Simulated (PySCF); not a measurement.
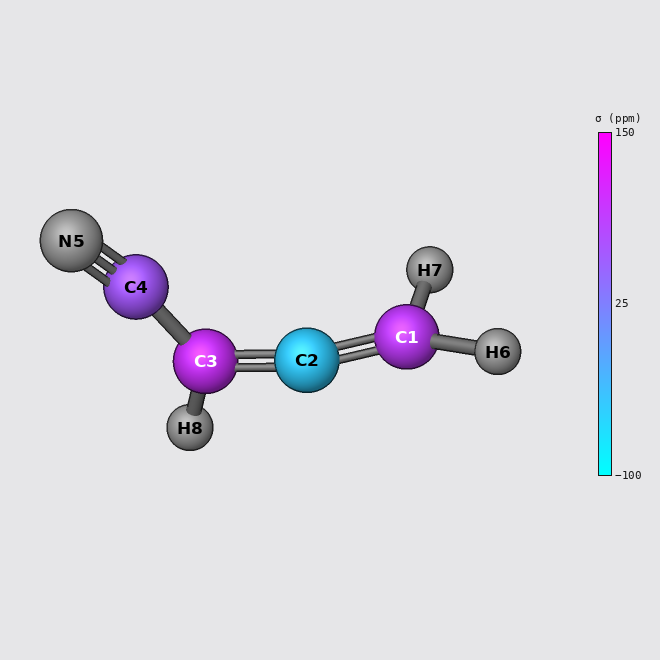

Atoms are coloured by their isotropic NMR shieldings (C only, the others grey). Geometry: a distorted geometry made from a computed GFN2-xTB structure, not a minimum. Method: GIAO PBE0/pcSseg-1 NMR shielding, non-relativistic, gas phase (PySCF 2.14.0).

Give the isotropic NMR shieldings of the C atoms atom by atom.

```
atom  σ (ppm)
  C1     91.3
  C2    −50.3
  C3    101.9
  C4     62.9
```

The PBE0/pcSseg-1 NMR shielding run behind this (8 atoms in its input) took 5.1 s of wall time on one thread (processor not recorded).
